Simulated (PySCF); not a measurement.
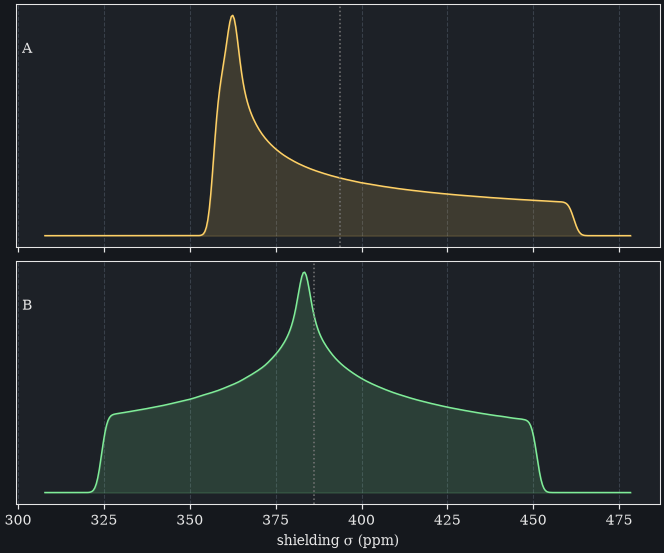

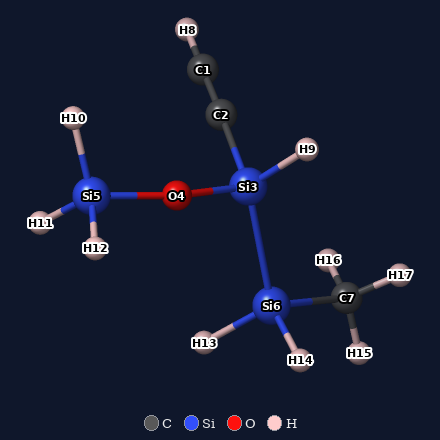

Static powder patterns (²⁹Si) from GIAO shielding tensors of C₃H₁₀OSi₃, SMILES C#C[Si@@H](O[SiH3])[SiH2]C, PBE0/pcSseg-1 in PySCF 2.14.0, at a GFN2-xTB geometry (no frequency check); absolute shielding, one fixed geometry of the isolated molecule without any motion, no dipolar terms. The dotted line is the isotropic value; skew is 3(σiso − σ22)/span.

Q: The panels belong to Si3 and Si5. Which is which?

A: panel A: Si5, σ11, σ22, σ33 = 357, 363, 462 ppm, isotropic 394, span 105 ppm, skew 0.89; panel B: Si3, σ11, σ22, σ33 = 324, 383, 451 ppm, isotropic 386, span 127 ppm, skew 0.07.

Caveats: the tight-binding geometry is rougher than a DFT one and adds to the error; one conformer of a flexible molecule.

Cost: the PBE0/pcSseg-1 NMR shielding run behind this (17 atoms in its input) took 45 s of wall time on one thread of Arm Neoverse N1, with a peak memory of 0.85 GiB. The host was shared, so the time is rough.
